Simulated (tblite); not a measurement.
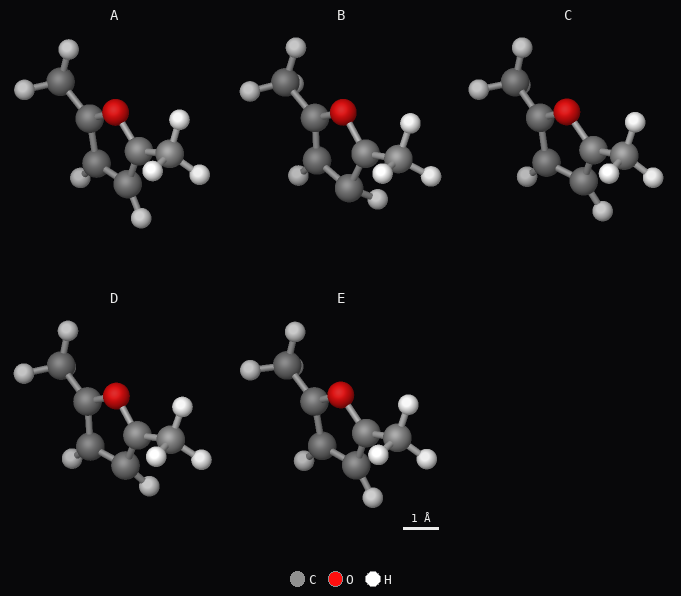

5 geometries from one relaxation of C6H8O (charge +1, multiplicity 2), in shuffled order. The picture is a ball-and-stick view, seen from a free direction.

Theory: GFN2-xTB geometry optimisation, gas phase in tblite. 

**Put them in the order of the run, from the start to the converged end.**

B, D, C, E, A. They are steps 0, 3, 7, 15, 40, at +49.4 kcal/mol, +18.3 kcal/mol, +5.95 kcal/mol, +1.64 kcal/mol relative to the last. An H atom moves most after the best rigid fit: 0.79 Å. By element the largest moves are H 0.79 Å, C 0.25 Å, O 0.06 Å. Some distances before and after: C–C 1.508 → 1.380 Å, C–C 1.317 → 1.412 Å, C–O 1.406 → 1.343 Å, C–C 1.474 → 1.411 Å. Among the angles between lasting bonds that change: C–C–H 105.6° → 127.9°, C–C–H 110.5° → 125.7°, C–C–C 121.3° → 130.7°. Over 40 geometry steps the energy falls by 49.4 kcal/mol.

The GFN2-xTB geometry optimisation behind this (15 atoms in its input) took 0.2 s of wall time on one thread of Arm Neoverse V1, with a peak memory of 0.18 GiB. The host was shared, so the time is rough.
